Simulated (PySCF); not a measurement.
**BSiH3BrOF: energy and gradient calculation**

- system: BSiH3BrOF
- method: MP2/6-31G*, RHF (PySCF 2.14.0)

The geometry comes from this level: PBE0-D4/def2-TZVP. Figures and captions count atoms from 1; the log counts them from 0 in places.

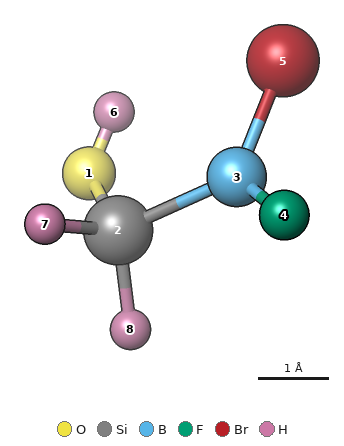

**Figure 1.** The structure as given in the input (ball-and-stick view, seen at a tilt; atoms are numbered from 1 in the order of the input).

### Input file (run.py)
```python
# O[SiH2]B(F)Br
import pyscf.grad
from pyscf import gto, mp

system = gto.M(
    atom=[
    ('O', (0.059200, 0.300500, 1.758000)),
    ('Si', (0.621200, -0.458400, 0.409800)),
    ('B', (-0.513200, 0.046000, -1.197500)),
    ('F', (-0.434700, -0.531600, -2.372400)),
    ('Br', (-1.779400, 1.496900, -1.024900)),
    ('H', (-0.468400, 1.089300, 1.614900)),
    ('H', (2.029900, -0.076900, 0.105800)),
    ('H', (0.577500, -1.922800, 0.650400)),
],
    spin=0,
    verbose=4,
    max_memory=1860,
    basis='6-31g*',
    charge=0,
)

myscf = system.RHF()
myscf.conv_tol = 1e-10
myscf.kernel()
if not myscf.converged:
    myscf = myscf.newton().run(myscf.mo_coeff, myscf.mo_occ)

pt = mp.MP2(myscf, frozen=17).run()
e_tot = pt.e_tot
print('E(%s) = %.9f' % ('MP2', e_tot))
grad = pt.Gradients().kernel()
myscf.analyze()
```

Run as:
```bash
OMP_NUM_THREADS=1 python run.py
```

### Output
```
PySCF version 2.14.0

[INPUT] num. atoms = 8
[INPUT] num. electrons = 74
[INPUT] charge = 0
[INPUT] spin (= nelec alpha-beta = 2S) = 0
[INPUT] symmetry False subgroup None
[INPUT] Mole.unit = angstrom
[INPUT] Symbol           X                Y                Z      unit          X                Y                Z       unit  Magmom
[INPUT]  1 O      0.059200000000   0.300500000000   1.758000000000 AA    0.111871786574   0.567862700432   3.322138526985 Bohr   0.0
[INPUT]  2 Si     0.621200000000  -0.458400000000   0.409800000000 AA    1.173897868580  -0.866250455501   0.774409765847 Bohr   0.0
[INPUT]  3 B     -0.513200000000   0.046000000000  -1.197500000000 AA   -0.969807447127   0.086927401730  -2.262947034167 Bohr   0.0
[INPUT]  4 F     -0.434700000000  -0.531600000000  -2.372400000000 AA   -0.821463946348  -1.004578407819  -4.483186257918 Bohr   0.0
[INPUT]  5 Br    -1.779400000000   1.496900000000  -1.024900000000 AA   -3.362578666051   2.828731035861  -1.936780305067 Bohr   0.0
[INPUT]  6 H     -0.468400000000   1.089300000000   1.614900000000 AA   -0.885147716746   2.058478667489   3.051718718560 Bohr   0.0
[INPUT]  7 H      2.029900000000  -0.076900000000   0.105800000000 AA    3.835955060255  -0.145319938979   0.199933023979 Bohr   0.0
[INPUT]  8 H      0.577500000000  -1.922800000000   0.650400000000 AA    1.091316836936  -3.633565392314   1.229077871417 Bohr   0.0

nuclear repulsion = 379.160350035257
number of shells = 44
number of NR pGTOs = 239
number of NR cGTOs = 98
basis = 6-31g*
ecp = {}

******** <class 'pyscf.scf.hf.RHF'> ********
method = RHF
initial guess = minao
damping factor = 0
level_shift factor = 0
DIIS = <class 'pyscf.scf.diis.CDIIS'>
diis_start_cycle = 1
diis_space = 8
diis_damp = 0
SCF conv_tol = 1e-10
SCF conv_tol_grad = None
SCF max_cycles = 50
direct_scf = True
direct_scf_tol = 1e-13
Set gradient conv threshold to 1e-05
Initial guess from minao.
init E= -3061.16017543214
  HOMO = -0.295546844625449  LUMO = 0.026375194535996  gap/eV = 8.75994
cycle= 1 E= -3061.73776534233  delta_E= -0.578  |g|= 0.709  |ddm|= 2.46
  HOMO = -0.431439982091986  LUMO = 0.0101131334569384  gap/eV = 12.01527
cycle= 2 E= -3061.82880424588  delta_E= -0.091  |g|= 0.428  |ddm|= 0.862
  HOMO = -0.414968824482052  LUMO = 0.0669886308294823  gap/eV = 13.11473
cycle= 3 E= -3061.86486197683  delta_E= -0.0361  |g|= 0.0556  |ddm|= 0.303
  HOMO = -0.413232104297149  LUMO = 0.0767583683441666  gap/eV = 13.33332
cycle= 4 E= -3061.86626422337  delta_E= -0.0014  |g|= 0.0138  |ddm|= 0.101
  HOMO = -0.416021104095573  LUMO = 0.0732966733536591  gap/eV = 13.31501
cycle= 5 E= -3061.86636889961  delta_E= -0.000105  |g|= 0.00414  |ddm|= 0.032
  HOMO = -0.416106597286786  LUMO = 0.0739174239041995  gap/eV = 13.33423
cycle= 6 E= -3061.86637923534  delta_E= -1.03e-05  |g|= 0.00141  |ddm|= 0.00968
  HOMO = -0.416115760985885  LUMO = 0.0739550674300213  gap/eV = 13.33551
cycle= 7 E= -3061.86638051441  delta_E= -1.28e-06  |g|= 0.00042  |ddm|= 0.00393
  HOMO = -0.416124407075793  LUMO = 0.0739667861387332  gap/eV = 13.33606
cycle= 8 E= -3061.86638064503  delta_E= -1.31e-07  |g|= 0.000137  |ddm|= 0.00122
  HOMO = -0.416120478187147  LUMO = 0.0739765075841108  gap/eV = 13.33622
cycle= 9 E= -3061.8663806606  delta_E= -1.56e-08  |g|= 4.59e-05  |ddm|= 0.000406
  HOMO = -0.416119641692404  LUMO = 0.0739737292245728  gap/eV = 13.33612
cycle= 10 E= -3061.86638066185  delta_E= -1.25e-09  |g|= 1.53e-05  |ddm|= 0.000106
  HOMO = -0.416119674442128  LUMO = 0.0739733930080684  gap/eV = 13.33611
cycle= 11 E= -3061.86638066197  delta_E= -1.16e-10  |g|= 3.5e-06  |ddm|= 3.03e-05
  HOMO = -0.416119582424079  LUMO = 0.0739733872306525  gap/eV = 13.33611
cycle= 12 E= -3061.86638066197  delta_E= -2.73e-12  |g|= 9.27e-07  |ddm|= 8.66e-06
  HOMO = -0.416119603443811  LUMO = 0.0739733888483931  gap/eV = 13.33611
```

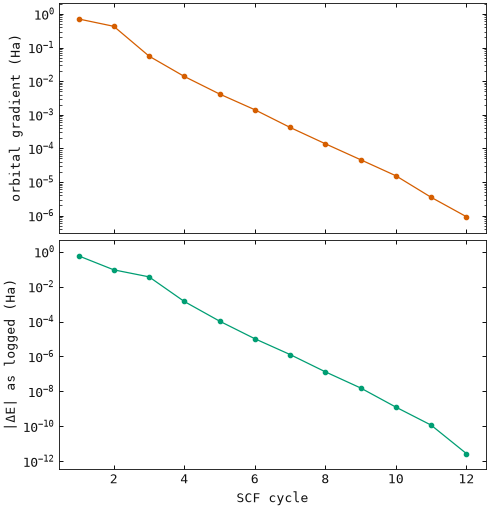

**Figure 2.** Convergence of the self-consistent field: orbital gradient and size of the energy change against the SCF cycle. The residual falls at every step.

```
Extra cycle  E= -3061.86638066197  delta_E= -9.09e-13  |g|= 4.47e-07  |ddm|= 1.57e-06
converged SCF energy = -3061.86638066197

******** <class 'pyscf.mp.mp2.RMP2'> ********
nocc = 20, nmo = 81
frozen orbitals 17
E(RMP2) = -3062.61644295332  E_corr = -0.750062291351447
E(SCS-RMP2) = -3062.582283462  E_corr = -0.715902800029849
E_corr(same-spin) = -0.212506095682947
E_corr(oppo-spin) = -0.5375561956685
E(MP2) = -3062.616442953
--------------- RMP2 gradients ---------------
         x                y                z
0 O     0.0006374429     0.0014460348    -0.0138519538
1 Si    -0.0087976817     0.0088355098     0.0104118612
2 B     0.0009784390    -0.0054407585    -0.0114153205
3 F    -0.0014031871     0.0067301155     0.0123755831
4 Br     0.0015123115    -0.0017410380    -0.0000561535
5 H     0.0060684580    -0.0094441688     0.0007282847
6 H     0.0006664392     0.0003091839     0.0008837286
7 H     0.0003377783    -0.0006948786     0.0009239701
----------------------------------------------
**** SCF Summaries ****
Total Energy =                       -3061.866380661971561
Nuclear Repulsion Energy =             379.160350035256897
One-electron Energy =                -5016.571446658397690
Two-electron Energy =                 1575.544715961169004
Two-electron Coulomb Energy =         1708.977845548683945
DFT Exchange-Correlation Energy =     -133.433129587514941
HOMO-LUMO gap [eV] =                    13.336109598960064
**** MO energy ****
MO #1   energy= -490.027851412394  occ= 2
MO #2   energy= -68.7923292666862  occ= 2
MO #3   energy= -65.2077553580863  occ= 2
MO #4   energy= -58.5658817747219  occ= 2
MO #5   energy= -58.5652785602352  occ= 2
MO #6   energy= -58.5650293483168  occ= 2
MO #7   energy= -26.3382408421211  occ= 2
MO #8   energy= -20.5694181139332  occ= 2
MO #9   energy= -9.86743551790243  occ= 2
MO #10  energy= -7.72658639096772  occ= 2
MO #11  energy= -7.47811636423538  occ= 2
MO #12  energy= -7.47328061253772  occ= 2
MO #13  energy= -7.47219590993606  occ= 2
MO #14  energy= -6.15182674730524  occ= 2
MO #15  energy= -4.2581274207108   occ= 2
MO #16  energy= -4.25743592494409  occ= 2
MO #17  energy= -4.25724091572149  occ= 2
MO #18  energy= -3.19785458522878  occ= 2
MO #19  energy= -3.19594658004794  occ= 2
MO #20  energy= -3.19468081389093  occ= 2
MO #21  energy= -3.1899096989851   occ= 2
MO #22  energy= -3.18985004264024  occ= 2
MO #23  energy= -1.65069653730287  occ= 2
MO #24  energy= -1.34993936382571  occ= 2
MO #25  energy= -1.04478046016729  occ= 2
MO #26  energy= -0.813814769949623 occ= 2
MO #27  energy= -0.767267650106628 occ= 2
MO #28  energy= -0.723803810741284 occ= 2
MO #29  energy= -0.704684050059634 occ= 2
MO #30  energy= -0.663974963882841 occ= 2
MO #31  energy= -0.57938636971429  occ= 2
MO #32  energy= -0.560630346476362 occ= 2
MO #33  energy= -0.552940417433748 occ= 2
MO #34  energy= -0.467566748766651 occ= 2
MO #35  energy= -0.454610399914406 occ= 2
MO #36  energy= -0.448520691567698 occ= 2
MO #37  energy= -0.416119603443811 occ= 2
MO #38  energy= 0.0739733888483931 occ= 0
MO #39  energy= 0.126738719194319  occ= 0
MO #40  energy= 0.182613806833879  occ= 0
MO #41  energy= 0.205603382997982  occ= 0
MO #42  energy= 0.233948055409383  occ= 0
MO #43  energy= 0.257965128670156  occ= 0
MO #44  energy= 0.300064994501688  occ= 0
MO #45  energy= 0.316487183024453  occ= 0
MO #46  energy= 0.354144730210543  occ= 0
MO #47  energy= 0.383031628711305  occ= 0
MO #48  energy= 0.425474977374097  occ= 0
MO #49  energy= 0.459634343896282  occ= 0
MO #50  energy= 0.484116375438639  occ= 0
MO #51  energy= 0.493223985358812  occ= 0
MO #52  energy= 0.525311855945946  occ= 0
MO #53  energy= 0.55576940724626   occ= 0
MO #54  energy= 0.636902591581887  occ= 0
MO #55  energy= 0.723499527579941  occ= 0
MO #56  energy= 0.746689359957376  occ= 0
MO #57  energy= 0.767867008224447  occ= 0
MO #58  energy= 0.793302300381201  occ= 0
MO #59  energy= 0.808796117064507  occ= 0
MO #60  energy= 0.814526965150094  occ= 0
MO #61  energy= 0.854108489199813  occ= 0
MO #62  energy= 0.878711962473187  occ= 0
MO #63  energy= 0.920269649600444  occ= 0
MO #64  energy= 0.957807088982302  occ= 0
MO #65  energy= 1.01822858706905   occ= 0
MO #66  energy= 1.07738361581513   occ= 0
MO #67  energy= 1.11131432835075   occ= 0
MO #68  energy= 1.218047036814     occ= 0
MO #69  energy= 1.28953105464488   occ= 0
MO #70  energy= 1.30207948618799   occ= 0
MO #71  energy= 1.40483341545704   occ= 0
MO #72  energy= 1.42647332094435   occ= 0
MO #73  energy= 1.46276098772465   occ= 0
MO #74  energy= 1.48604273812869   occ= 0
MO #75  energy= 1.51924667851209   occ= 0
MO #76  energy= 1.56298317217395   occ= 0
MO #77  energy= 1.61717688220395   occ= 0
MO #78  energy= 1.68707796117027   occ= 0
MO #79  energy= 1.76993865597776   occ= 0
MO #80  energy= 1.81502443690806   occ= 0
MO #81  energy= 1.8826950691311    occ= 0
MO #82  energy= 2.04009408516746   occ= 0
MO #83  energy= 2.07434453313151   occ= 0
MO #84  energy= 2.15641725294812   occ= 0
MO #85  energy= 2.16865260023915   occ= 0
MO #86  energy= 2.20719078960698   occ= 0
MO #87  energy= 2.24123599531495   occ= 0
MO #88  energy= 2.28462353037313   occ= 0
MO #89  energy= 2.61880221240232   occ= 0
MO #90  energy= 2.70432624735475   occ= 0
MO #91  energy= 2.76362123848263   occ= 0
MO #92  energy= 2.93956554512631   occ= 0
MO #93  energy= 3.5229699744193    occ= 0
MO #94  energy= 5.29697033382832   occ= 0
MO #95  energy= 5.30143440527019   occ= 0
MO #96  energy= 5.35628856193742   occ= 0
MO #97  energy= 5.40128379452706   occ= 0
MO #98  energy= 5.54989736468391   occ= 0
 ** Mulliken pop on meta-lowdin orthogonal AOs  **
 ** Mulliken pop  **
pop of  0 O 1s            1.99999
pop of  0 O 2s            1.62564
pop of  0 O 3s            0.00191
pop of  0 O 2px           1.75792
pop of  0 O 2py           1.58022
pop of  0 O 2pz           1.78580
pop of  0 O 3px           0.00534
pop of  0 O 3py           0.00326
pop of  0 O 3pz           0.00499
pop of  0 O 3dxy          0.00243
pop of  0 O 3dyz          0.00352
pop of  0 O 3dz^2         0.00430
pop of  0 O 3dxz          0.00295
pop of  0 O 3dx2-y2       0.00052
pop of  1 Si 1s           2.00000
pop of  1 Si 2s           1.99992
pop of  1 Si 3s           0.96018
pop of  1 Si 4s           0.00666
pop of  1 Si 2px          1.99999
pop of  1 Si 2py          1.99999
pop of  1 Si 2pz          1.99999
pop of  1 Si 3px          0.76206
pop of  1 Si 3py          0.73073
pop of  1 Si 3pz          0.54726
pop of  1 Si 4px          0.01565
pop of  1 Si 4py          0.01403
pop of  1 Si 4pz          0.01825
pop of  1 Si 3dxy         0.00515
pop of  1 Si 3dyz         0.00835
pop of  1 Si 3dz^2        0.01182
pop of  1 Si 3dxz         0.01435
pop of  1 Si 3dx2-y2      0.01948
pop of  2 B 1s            1.99990
pop of  2 B 2s            0.90213
pop of  2 B 3s            0.00735
pop of  2 B 2px           0.56520
pop of  2 B 2py           0.50443
pop of  2 B 2pz           0.71801
pop of  2 B 3px           0.00559
pop of  2 B 3py           0.00808
pop of  2 B 3pz           0.01532
pop of  2 B 3dxy          0.00348
pop of  2 B 3dyz          0.00334
pop of  2 B 3dz^2         0.00430
pop of  2 B 3dxz          0.00456
pop of  2 B 3dx2-y2       0.00200
pop of  3 F 1s            1.99999
pop of  3 F 2s            1.76277
pop of  3 F 3s            0.00166
pop of  3 F 2px           1.88847
pop of  3 F 2py           1.85793
pop of  3 F 2pz           1.77363
pop of  3 F 3px           0.00191
pop of  3 F 3py           0.00134
pop of  3 F 3pz           0.00073
pop of  3 F 3dxy          0.00040
pop of  3 F 3dyz          0.00468
pop of  3 F 3dz^2         0.00500
pop of  3 F 3dxz          0.00180
pop of  3 F 3dx2-y2       0.00058
pop of  4 Br 1s           2.00000
pop of  4 Br 2s           1.99997
pop of  4 Br 3s           1.99847
pop of  4 Br 4s           1.87579
pop of  4 Br 5s           0.00423
pop of  4 Br 2px          2.00000
pop of  4 Br 2py          2.00000
pop of  4 Br 2pz          2.00000
pop of  4 Br 3px          1.99996
pop of  4 Br 3py          1.99995
pop of  4 Br 3pz          1.99998
pop of  4 Br 4px          1.68101
pop of  4 Br 4py          1.61057
pop of  4 Br 4pz          1.94094
pop of  4 Br 5px          0.00308
pop of  4 Br 5py          0.00378
pop of  4 Br 5pz          0.00288
pop of  4 Br 3dxy         1.99999
pop of  4 Br 3dyz         1.99999
pop of  4 Br 3dz^2        1.99999
pop of  4 Br 3dxz         1.99999
pop of  4 Br 3dx2-y2      1.99999
pop of  4 Br 4dxy         0.00628
pop of  4 Br 4dyz         0.00063
pop of  4 Br 4dz^2        0.00252
pop of  4 Br 4dxz         0.00071
pop of  4 Br 4dx2-y2      0.00214
pop of  4 Br 5dxy         0.00029
pop of  4 Br 5dyz         0.00004
pop of  4 Br 5dz^2        0.00012
pop of  4 Br 5dxz         0.00004
pop of  4 Br 5dx2-y2      0.00008
pop of  5 H 1s            0.64296
pop of  5 H 2s            0.01483
pop of  6 H 1s            1.14074
pop of  6 H 2s            0.00202
pop of  7 H 1s            1.12711
pop of  7 H 2s            0.00171
 ** Mulliken atomic charges  **
charge of    0O =     -0.77878
charge of    1Si =      0.88613
charge of    2B =      0.25634
charge of    3F =     -0.30089
charge of    4Br =     -0.13342
charge of    5H =      0.34221
charge of    6H =     -0.14276
charge of    7H =     -0.12882
Dipole moment(X, Y, Z, Debye):  0.18095,  0.27473, -0.39881
```

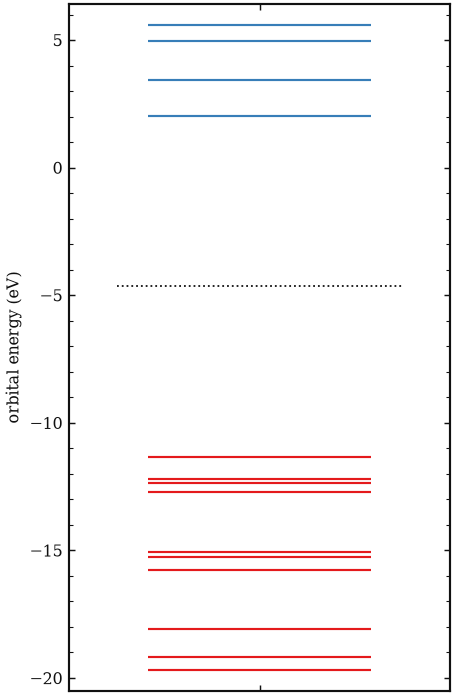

**Figure 3.** Orbital energies near the frontier (SCF reference); the dotted line parts filled from empty levels, and levels within 0.02 eV of each other stand side by side. Highest filled −11.32 eV, lowest empty 2.01 eV, 13.33 eV apart.

### Results in brief

- outcome: converged
- total energy: −3062.616443 hartree
- SCF energy: −3061.866381 hartree
- correlation energy: −0.750062 hartree
- basis functions: 98
- largest force: 0.835 eV/Å
- HOMO of the SCF reference: −11.32 eV
- LUMO of the SCF reference: 2.01 eV
- hardware: 1 thread of Intel Xeon (Sapphire Rapids), 16 GiB of memory available, shared host
- wall time: 28 s
- peak memory: 1.1 GiB
